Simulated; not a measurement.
# Structure: WSi₂As₄ bilayer

WSi₂As₄ bilayer; a = 3.563 Å in the plane. This is the relaxed structure, by PBE with D3(BJ) dispersion.

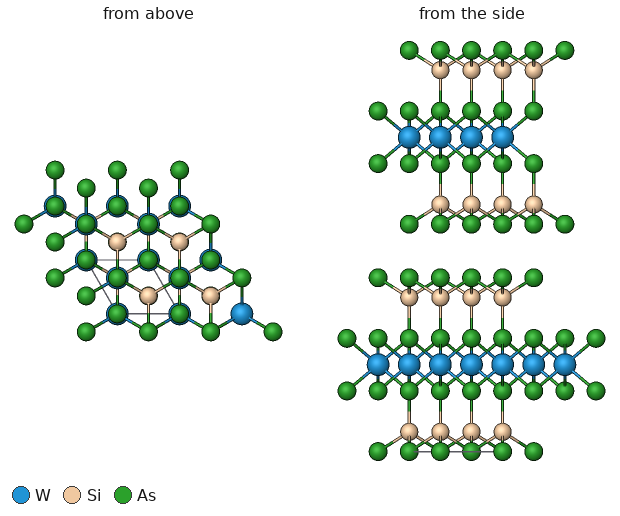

Two layers lie on one another. The gap between them, from the highest nuclei of one to the lowest of the next, measures 3.07 Å, and no bonds cross it. The closest atoms on its two sides are 3.69 Å apart. Around each W lie six As, at the corners of a trigonal prism, 2.55 Å away. Around each Si lie four As, 2.34–2.35 Å away. Seen from above, the lower neighbours of W hide right under the upper ones, as in any trigonal prism that stands upright.

Measured cost: 12 min on 4 threads of Arm Neoverse V1, shared host (cell relaxation, PBE-D3(BJ), Si2As4W, 14 atoms, k-mesh 12×12×1, cutoff 420 eV).
